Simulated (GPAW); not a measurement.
# An Al chain with a Na atom on top of one atom: transmission at several levels, part 2 of 2

Aim: T(E), conductance and thermopower of an Al chain with a Na atom on top of one atom, and what cheaper settings cost in accuracy.

GPAW 26.7.0; GPAW LCAO, PAW setups; Landauer transmission from Green's functions with principal layers (ASE), zero bias.

So far, transmission at the Fermi level (one spin): step 2 (double-zeta polarised basis, PBE, GPAW) 1.92; step 3 (basis szp(dzp), PBE, GPAW) 1.93; step 4 (basis sz(dzp), PBE, GPAW) 1.94; step 5 (revPBE) 1.92.

### 8. Mixing 0.02, temperature 700: beta = 0.02, nmaxold = 12 and temperature = 700

Mixing changes the road to self-consistency, not its end. The mixing history changes the road to self-consistency, not its end. Temperature enters only through the Fermi window.

This step: GPAW LCAO, PAW setups; Landauer transmission from Green's functions with principal layers (ASE), zero bias (GPAW 26.7.0).

Input file run.py:

```python
import json
import numpy as np
from ase import Atoms
from ase.transport.calculators import TransportCalculator
from gpaw import GPAW, FermiDirac
from gpaw.lcao.tools import get_lcao_hamiltonian
from scipy.linalg import eigh

# The junction with lead layers at both ends, along the third cell vector
device = Atoms(
    ['Al', 'Al', 'Al', 'Al', 'Al', 'Al', 'Al', 'Na', 'Al', 'Al', 'Al', 'Al', 'Al', 'Al'],
    positions=[
        [4.50000, 4.50000, 1.20000],
        [4.50000, 4.50000, 3.60000],
        [4.50000, 4.50000, 6.00000],
        [4.50000, 4.50000, 8.40000],
        [4.50000, 4.50000, 10.80000],
        [4.50000, 4.50000, 13.20000],
        [4.50000, 4.50000, 15.60000],
        [7.18880, 4.50000, 15.60000],
        [4.50000, 4.50000, 18.00000],
        [4.50000, 4.50000, 20.40000],
        [4.50000, 4.50000, 22.80000],
        [4.50000, 4.50000, 25.20000],
        [4.50000, 4.50000, 27.60000],
        [4.50000, 4.50000, 30.00000]],
    cell=[[9.0, 0.0, 0.0], [0.0, 9.0, 0.0], [0.0, 0.0, 31.2]],
    pbc=True)

# One principal layer of the lead: the first 4 atoms of the device
lead = Atoms(
    ['Al', 'Al', 'Al', 'Al'],
    positions=[
        [4.50000, 4.50000, 1.20000],
        [4.50000, 4.50000, 3.60000],
        [4.50000, 4.50000, 6.00000],
        [4.50000, 4.50000, 8.40000]],
    cell=[[9.0, 0.0, 0.0], [0.0, 9.0, 0.0], [0.0, 0.0, 9.6]],
    pbc=True)

settings = dict(mode='lcao', basis='dzp', xc='PBE', h=0.2,
                occupations=FermiDirac(0.1), maxiter=250,
                mixer=dict(beta=0.02, nmaxold=12, weight=100.0),
                convergence=dict(density=0.0001))
energies = np.arange(-3, 3 + 1e-9, 0.075)
eta = 0.0001
n1, n2 = 1, 1
# k and -k transmit alike, so half of the mesh across the current serves
mesh = [(i, j) for i in range(n1) for j in range(n2) if (i, j) <= (-i % n1, -j % n2)]
weights = np.array([1 if (i, j) == (-i % n1, -j % n2) else 2 for i, j in mesh]) / (n1 * n2)

# [... helper functions left out ...]
fermi_lead = ground_state(lead, (1, 1, 12), 'lead.txt')
fermi_device = ground_state(device, (1, 1, 3), 'device.txt')
# [... loop over the mesh left out, but for ...]
        # Shift the lead onto the potential of the device's first layer
        shift = ((H[:, 0, 0] - H0[:, 0, 0]) / S0[0, 0]).real.mean()
# [...]
kT = 8.617333e-5 * 700
bias = [0.1, 0.2, 0.5, 1.0, 1.5, 2.0]
# [... integrals and printing left out ...]
```

Started as:

```console
OMP_NUM_THREADS=1 OPENBLAS_NUM_THREADS=1 python run.py
```

The log of the run:

```text
basis functions: device 186, principal layer 52
Fermi level: lead -3.1259 eV, device -2.9258 eV; lead shifted by 0.0011 eV
largest coupling past the next layer 1.29e-15 eV, largest misfit of the first layer 0.009 eV
  E-E_F (eV)   T (one spin)  [channel counts left out]
    -3.000    9.9806e-01
    -2.925    9.9813e-01
    -2.850    9.9819e-01
    -2.775    9.9826e-01
    -2.700    9.9832e-01
    -2.625    9.9837e-01
    -2.550    9.9841e-01
    -2.475    9.9843e-01
    -2.400    9.9845e-01
    -2.325    9.9845e-01
    -2.250    9.9844e-01
    -2.175    9.9841e-01
    -2.100    9.9836e-01
    -2.025    9.9829e-01
    -1.950    9.9819e-01
    -1.875    9.9806e-01
[...]
2.475    2.9605e+00
     2.550    2.9599e+00
     2.625    2.9587e+00
     2.700    2.9568e+00
     2.775    2.9541e+00
     2.850    2.9502e+00
     2.925    2.9442e+00
     3.000    2.9349e+00
conductance at 700 K: 1.8976 G0 a cell; thermopower -4.833 uV/K
current from the zero-bias T(E) at 0.1 V: 14.689 uA
current from the zero-bias T(E) at 0.2 V: 29.296 uA
current from the zero-bias T(E) at 0.5 V: 71.334 uA
current from the zero-bias T(E) at 1.0 V: 123.47 uA
current from the zero-bias T(E) at 1.5 V: 162.3 uA
current from the zero-bias T(E) at 2.0 V: 205.78 uA
```

It took 94 s on 1 thread of Intel Xeon Platinum 8259CL at 2.50GHz (Skylake/Cascade Lake), shared host; peak memory 1.2 GiB.

This step gave:

```yaml
conductance: 1.898 G₀
largest_coupling_past_the_next_principal_layer: 1.29e-15 eV
largest_misfit_of_the_first_principal_layer: 0.009409 eV
shift_that_aligns_the_lead: 0.001098 eV
transmission_at_the_fermi_level_one_spin: 1.919
```

One spin. The transmission, zone mean by energy, zero at the Fermi level:

```csv
energy (eV),"transmission, zone mean"
-3.000,0.998
-2.475,0.998
-2.025,0.998
-1.500,0.996
-0.975,2.1e-10
-0.525,6.8e-11
0.000,1.92
0.525,1.95
0.975,2.86
1.350,2.95
1.500,2.93
2.025,2.95
2.475,2.96
3.000,2.93
```

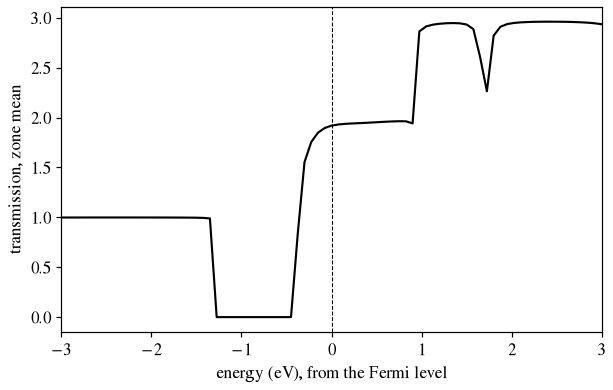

Transmission, zone mean, plotted against energy.

Not self-consistent under bias; the bias window is split evenly. Table of current through one cell, from the zero-bias transmission by bias:

```csv
bias (V),"current through one cell, from the zero-bias transmission (μA)"
0.100,14.7
0.200,29.3
0.500,71.3
1.000,123
1.500,162
2.000,206
```

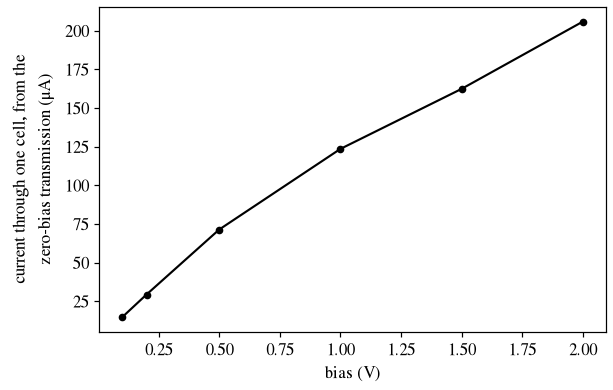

Current through one cell, from the zero-bias transmission against bias.

Table of transmission of the three most open eigenchannels by energy, zero at the Fermi level:

```csv
energy (eV),channel 1,channel 2,channel 3
-3.000,0.998,6.3e-11,0
-2.475,0.998,6.1e-11,0
-2.025,0.998,5.8e-11,0
-1.500,0.996,5.5e-11,0
-0.975,1.5e-10,6.0e-11,0
-0.525,4.1e-11,1.1e-11,8.4e-12
0.000,0.992,0.927,3.2e-11
0.525,0.990,0.964,3.7e-11
0.975,0.992,0.986,0.885
1.500,0.999,0.995,0.938
2.025,0.997,0.993,0.958
2.475,0.997,0.992,0.971
3.000,0.997,0.992,0.946
```

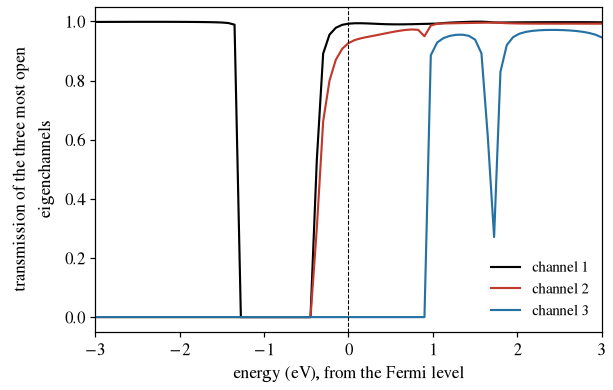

Transmission of the three most open eigenchannels, plotted against energy.

With these changes, and at 700 K in place of 300 K, the conductance is 1.90 G₀ against 1.92 in the dzp run; T at the Fermi level, which temperature doesn't enter, is 1.92 against 1.92.

### 9. Basis szp(dzp), grid spacing 0.14

A smaller basis is cheaper in every inversion. The real-space grid carries density and potential; a coarse one breaks translation symmetry along the lead and scatters electrons that should pass.

run.py: that of step 8 with these lines changed.

```diff
@@ -40,5 +40,5 @@
 
-settings = dict(mode='lcao', basis='dzp', xc='PBE', h=0.2,
+settings = dict(mode='lcao', basis='szp(dzp)', xc='PBE', h=0.14,
                 occupations=FermiDirac(0.1), maxiter=250,
-                mixer=dict(beta=0.02, nmaxold=12, weight=100.0),
+                mixer=dict(beta=0.1, nmaxold=8, weight=100.0),
                 convergence=dict(density=0.0001))
@@ -58,3 +58,3 @@
 # [...]
-kT = 8.617333e-5 * 700
+kT = 8.617333e-5 * 300
 bias = [0.1, 0.2, 0.5, 1.0, 1.5, 2.0]
```

The log of the run:

```text
basis functions: device 127, principal layer 36
Fermi level: lead -3.5823 eV, device -3.3352 eV; lead shifted by 0.0028 eV
largest coupling past the next layer 1.40e-15 eV, largest misfit of the first layer 0.020 eV
  E-E_F (eV)   T (one spin)  [channel counts left out]
    -3.000    9.9844e-01
    -2.925    9.9848e-01
    -2.850    9.9852e-01
    -2.775    9.9854e-01
    -2.700    9.9856e-01
    -2.625    9.9856e-01
    -2.550    9.9855e-01
    -2.475    9.9852e-01
    -2.400    9.9846e-01
    -2.325    9.9838e-01
    -2.250    9.9827e-01
    -2.175    9.9811e-01
    -2.100    9.9789e-01
    -2.025    9.9759e-01
    -1.950    9.9719e-01
    -1.875    9.9662e-01
[...]
2.475    2.9579e+00
     2.550    2.9590e+00
     2.625    2.9593e+00
     2.700    2.9589e+00
     2.775    2.9579e+00
     2.850    2.9564e+00
     2.925    2.9542e+00
     3.000    2.9513e+00
conductance at 300 K: 1.9306 G0 a cell; thermopower -0.8504 uV/K
current from the zero-bias T(E) at 0.1 V: 14.951 uA
current from the zero-bias T(E) at 0.2 V: 29.853 uA
current from the zero-bias T(E) at 0.5 V: 73.22 uA
current from the zero-bias T(E) at 1.0 V: 118.6 uA
current from the zero-bias T(E) at 1.5 V: 156.93 uA
current from the zero-bias T(E) at 2.0 V: 209.81 uA
```

The job ended after 4.4 min (1 thread; peak memory 2.9 GiB).

Numbers from this step:

| Property | Result |
| --- | --- |
| conductance | 1.931 G₀ |
| largest coupling past the next principal layer | 1.40e-15 eV |
| largest misfit of the first principal layer | 0.01998 eV |
| shift that aligns the lead | 0.002780 eV |
| basis functions of the junction | 127 |
| basis functions of a principal layer | 36 |
| transmission at the Fermi level (one spin) | 1.934 |

One spin. Transmission, zone mean against energy, zero at the Fermi level:

```csv
energy (eV),"transmission, zone mean"
-3.000,0.998
-2.475,0.999
-2.025,0.998
-1.500,0.982
-0.975,7.1e-11
-0.525,8.0e-12
0.000,1.93
0.525,1.96
0.975,2.94
1.500,2.96
2.025,2.28
2.475,2.96
3.000,2.95
```

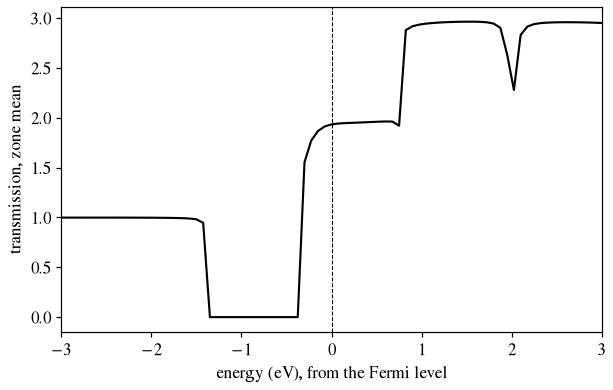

Transmission, zone mean, plotted against energy.

Not self-consistent under bias; the bias window is split evenly. The current through one cell, from the zero-bias transmission by bias:

```csv
bias (V),"current through one cell, from the zero-bias transmission (μA)"
0.100,15.0
0.200,29.9
0.500,73.2
1.000,119
1.500,157
2.000,210
```

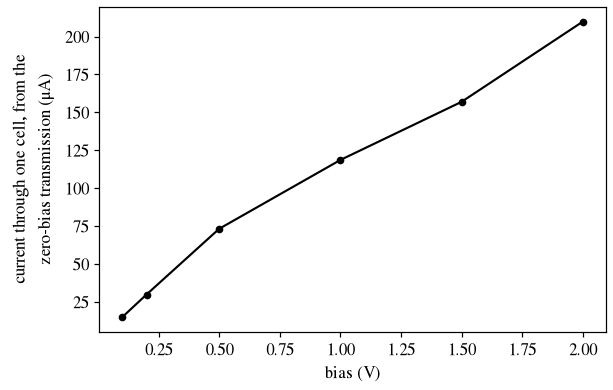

Current through one cell, from the zero-bias transmission, plotted against bias.

Table of transmission of the three most open eigenchannels by energy, zero at the Fermi level:

```csv
energy (eV),channel 1,channel 2,channel 3
-3.000,0.998,0,0
-2.475,0.999,0,0
-2.025,0.998,0,0
-1.500,0.982,0,0
-0.975,7.1e-11,0,0
-0.525,5.9e-12,1.6e-12,0
0.000,0.994,0.940,7.6e-12
0.525,0.991,0.970,5.1e-10
0.975,0.993,0.983,0.960
1.500,0.996,0.994,0.975
2.025,0.999,0.997,0.283
2.475,0.998,0.995,0.965
3.000,0.998,0.993,0.960
```

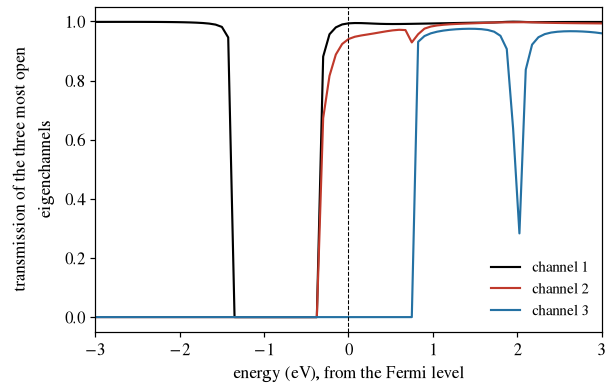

Transmission of the three most open eigenchannels, plotted against energy.

The conductance, 1.93 G₀, lies 0.8 % above that of the dzp run.

### 10. Outcome

| Item | Value |
| --- | --- |
| conductance | 1.92 G₀ |
| transmission at the Fermi level, mean of the spins | 1.92 |
| thermopower | about 0 (under 1.5 μV/K) |

What this shows: In the dzp basis the junction conducts 1.92 G₀ at 300 K, with T = 1.92 a spin at the Fermi level; the sz basis reaches that conductance within 10 %. At the Fermi level two eigenchannels carry the current (0.99 and 0.93). Measured against the first run (dzp), the nearest curve is that of dzp-revPBE (r.m.s. 0.13) and the farthest that of sz (0.36). Over the compared runs wall time goes from 50 s (sz) to 92 s (dzp-revPBE), on a shared host. The geometry was built from estimated bond lengths and not relaxed, so the numbers describe this model structure. An evenly spaced straight chain is an idealisation: free chains tend to dimerise, zigzag or, where a band edge lies near the Fermi level, turn magnetic. The currents use the zero-bias T(E) throughout, which holds only while the bias is small against the distance to the nearest feature. The energy step is wider than the thermal energy, so the conductance and thermopower rest on interpolation of T(E).

[Logs are printed without paths, hosts, clocks, repeated set-up lines and the standing remarks that a program may print on its own settings, such as how far it seeks lower states.]

[Hosts, paths, dates, database ids (printed as entryN), source tags and the programs' standing remarks are cut or masked in the printed files.]
